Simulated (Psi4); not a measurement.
# CHClFNSi (SMILES FC1=N[SiH]1Cl) at PBE/6-31G(d) (spherical functions)

What is the vertical ionisation energy of CHClFNSi at PBE/6-31G* (spherical functions)? 

The calculation is run with Psi4 1.11.

1 further run of the same task is left out (it didn't finish).

### Step 1. The system as given

The species is CHClFNSi (6 atoms), meant as a singlet with charge 0. As SMILES, `FC1=N[SiH]1Cl`. Geometry: relaxed at PBE0-D4/def2-TZVP.

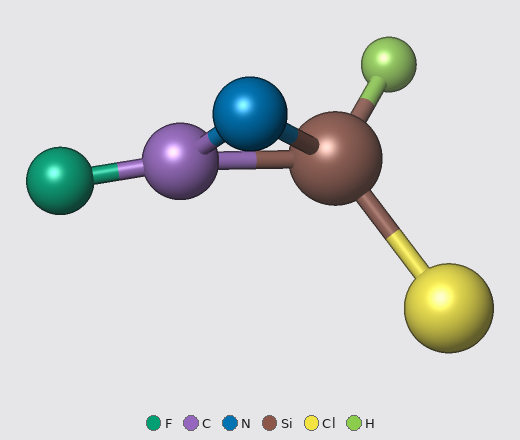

The structure, seen from a chosen angle (fluorine teal, carbon purple, nitrogen blue, silicon brown, chlorine yellow, hydrogen green).

### Step 2. Energy and gradient at PBE/6-31G(d) (spherical functions)

The input, job.dat:

```
memory 2200 MB

molecule m {
  0 1
  F
  C 1 R2
  N 2 R3 1 A3
  Si 2 R4 3 A4 1 D4
  Cl 4 R5 2 A5 3 D5
  H 4 R6 2 A6 3 D6

  R2 = 1.310359
  R3 = 1.269752
  A3 = 128.06143
  R4 = 1.755594
  A4 = 69.71529
  D4 = -178.74288
  R5 = 2.023039
  A5 = 123.20994
  D5 = 99.35372
  R6 = 1.469243
  A6 = 125.1896
  D6 = -99.10552
  symmetry c1
  no_reorient
  no_com
}

set globals {
  basis 6-31G*
  puream true
  e_convergence 1e-09
  d_convergence 1e-08
  scf_type pk
  dft_radial_points 99
  dft_spherical_points 590
}

e, wfn = gradient("pbe", return_wfn=True)
```

Command:

```sh
$ psi4 job.dat job.out -n 1
```

job.out:

```text
[...]
  Running in c1 symmetry.
[...]
  Nuclear repulsion =  257.916157043417343
[...]
  Multiplicity = 1
[...]
  Nalpha       = 27
  Nbeta        = 27
[...]
    Number of basis functions: 80
[...]
   @RKS iter   1:  -942.09702267928287    3.06902e-01   9.75241e-03 ADIIS/DIIS
[...]
   @RKS iter  14:  -942.40357380263288   -1.13687e-12   1.99833e-09 DIIS
[...]
    Orbital Energies [Eh]
    ---------------------
    Doubly Occupied:
       1A   -100.679293     2A    -65.479513     3A    -24.320274
       4A    -14.017654     5A    -10.023850     6A     -9.196634
       7A     -7.018968     8A     -7.011962     9A     -7.011293
      10A     -5.123175    11A     -3.535659    12A     -3.533943
      13A     -3.532359    14A     -1.163675    15A     -0.882882
      16A     -0.782801    17A     -0.561921    18A     -0.510405
      19A     -0.445227    20A     -0.437958    21A     -0.400342
      22A     -0.382572    23A     -0.343710    24A     -0.323864
      25A     -0.305826    26A     -0.303637    27A     -0.227536
[...]
  @RKS Final Energy:  -942.40357380263288
   => Energetics <=
    Nuclear Repulsion Energy =            257.9161570434173427
    One-Electron Energy =               -1814.5381737920322394
    Two-Electron Energy =                 686.0585974945011003
    DFT Exchange-Correlation Energy =     -71.8401545485190525
    Empirical Dispersion Energy =           0.0000000000000000
    VV10 Nonlocal Energy =                  0.0000000000000000
    Total Energy =                       -942.4035738026328772
[...]
 Multipole Moments:
 ------------------------------------------------------------------------------------
     Multipole            Electronic (a.u.)      Nuclear  (a.u.)        Total (a.u.)
 ------------------------------------------------------------------------------------
 L = 1.  Multiply by 2.5417464519 to convert [e a0] to [Debye]
 Dipole X            :          1.8022921           -2.1430174           -0.3407253
 Dipole Y            :          0.3184287            0.2635136            0.5819423
 Dipole Z            :         -1.9965747            2.2144746            0.2178999
 Magnitude           :                                                    0.7086825
[...]
  -Total Gradient:
     Atom            X                  Y                   Z
    ------   -----------------  -----------------  -----------------
       1        0.000044349326    -0.001888081526     0.018596062767
       2        0.000259675024    -0.014047509943     0.009612635164
       3        0.000455635604     0.032812431410    -0.010472591941
       4        0.005094700785    -0.012160172402    -0.008064546880
       5       -0.010807898301    -0.003411101687    -0.006290372157
       6        0.004955796684    -0.001308824854    -0.003413044942
[...]
```

It took 26 s on 1 thread of Intel Xeon Platinum 8259CL at 2.50GHz (Skylake/Cascade Lake), shared host; peak memory 0.91 GiB.

### Step 3. The doublet cation: the energy at UPBE/6-31G(d) (spherical functions)

The input, chclfnsi.xyz:

```xyz
6
CHClFNSi
F      0.158300    -2.281300    -0.638700
C      0.216600    -1.043700    -0.212100
N      1.240300    -0.391700     0.161000
Si    -0.233900     0.593200     0.234800
Cl    -0.525700     2.070200    -1.116500
H     -0.813600     0.989400     1.525400
```

The input, chclfnsi.py:

```python
import psi4

psi4.set_memory('2200 MB')
psi4.set_num_threads(1)
psi4.core.set_output_file('psi4.out', False)

with open('chclfnsi.xyz') as f:
    atoms = ''.join(f.readlines()[2:])
m = psi4.geometry('1 2\n' + atoms + 'symmetry c1\nno_reorient\nno_com')

options = {'basis': '6-31G*', 'reference': 'uks', 'puream': True, 'e_convergence': 1e-09, 'd_convergence': 1e-08, 'scf_type': 'pk', 'dft_radial_points': 99, 'dft_spherical_points': 590, 'maxiter': 100}
psi4.set_options(options)

result, w = psi4.energy("pbe", return_wfn=True)
print(f'pbe energy: {result:.10f} Eh')
```

Command:

```sh
$ python chclfnsi.py
```

psi4.out:

```text
[...]
  Running in c1 symmetry.
[...]
  Nuclear repulsion =  257.916144657430209
[...]
  Multiplicity = 2
[...]
  Nalpha       = 27
  Nbeta        = 26
[...]
    Number of basis functions: 80
[...]
   @UKS iter   1:  -941.75365290079696    6.50272e-01   9.13823e-03 ADIIS/DIIS
[...]
   @UKS iter  17:  -942.05120735486219   -1.59162e-12   1.28378e-09 DIIS
[...]
   @S^2 Observed:                7.521964063E-01
[...]
    Orbital Energies [Eh]
    ---------------------
    Alpha Occupied:
       1A   -100.903033     2A    -65.740007     3A    -24.579083
       4A    -14.325590     5A    -10.309017     6A     -9.418782
       7A     -7.241163     8A     -7.236339     9A     -7.232105
      10A     -5.381677    11A     -3.795371    12A     -3.793400
      13A     -3.789187    14A     -1.415550    15A     -1.172624
      16A     -1.001247    17A     -0.813825    18A     -0.779377
      19A     -0.695813    20A     -0.684365    21A     -0.665835
      22A     -0.609520    23A     -0.596367    24A     -0.557585
      25A     -0.550085    26A     -0.519120    27A     -0.511834
    Alpha Virtual:
[...]
  @UKS Final Energy:  -942.05120735486219
   => Energetics <=
    Nuclear Repulsion Energy =            257.9161446574302090
    One-Electron Energy =               -1801.2164022653573738
    Two-Electron Energy =                 672.7241101694712597
    DFT Exchange-Correlation Energy =     -71.4750599164063942
    Empirical Dispersion Energy =           0.0000000000000000
    VV10 Nonlocal Energy =                  0.0000000000000000
    Total Energy =                       -942.0512073548621856
[...]
 Multipole Moments:
 ------------------------------------------------------------------------------------
     Multipole            Electronic (a.u.)      Nuclear  (a.u.)        Total (a.u.)
 ------------------------------------------------------------------------------------
 L = 1.  Multiply by 2.5417464519 to convert [e a0] to [Debye]
 Dipole X            :          2.6869549           -3.0588997           -0.3719448
 Dipole Y            :        -27.9688908           28.2548071            0.2859163
 Dipole Z            :         37.9057899          -37.9113076           -0.0055176
 Magnitude           :                                                    0.4691711
[...]
```

On the terminal:

```text
pbe energy: -942.0512073549 Eh
```

Wall time 31 s (1 thread of Intel Xeon Platinum 8259CL at 2.50GHz (Skylake/Cascade Lake), shared host); peak memory 0.91 GiB.

### Step 4. What came out

At PBE/6-31G* (spherical functions):

```
                                          quantity          value
                    singlet CHClFNSi: total energy  -942.40357 Eh
                   singlet CHClFNSi: dipole moment         1.80 D
                     singlet CHClFNSi: HOMO energy       -6.19 eV
                     singlet CHClFNSi: LUMO energy       -1.53 eV
                   singlet CHClFNSi: HOMO–LUMO gap        4.66 eV
        singlet CHClFNSi: largest force on an atom     1.771 eV/Å
                      doublet cation: total energy  -942.05121 Eh
doublet cation: HOMO energy (highest over α and β)      -13.93 eV
 doublet cation: LUMO energy (lowest over α and β)      -12.94 eV
                              doublet cation: ⟨S²⟩          0.752
vertical ionisation energy (to the doublet cation)       9.588 eV
```

In words: The vertical ionisation energy comes to 9.59 eV (221 kcal/mol). The largest force (singlet CHClFNSi) is 1.77 eV/Å: the shape isn't a stationary point for this species at this level. −ε(HOMO) before ionisation, 6.19 eV, is 3.40 eV below this ionisation energy.
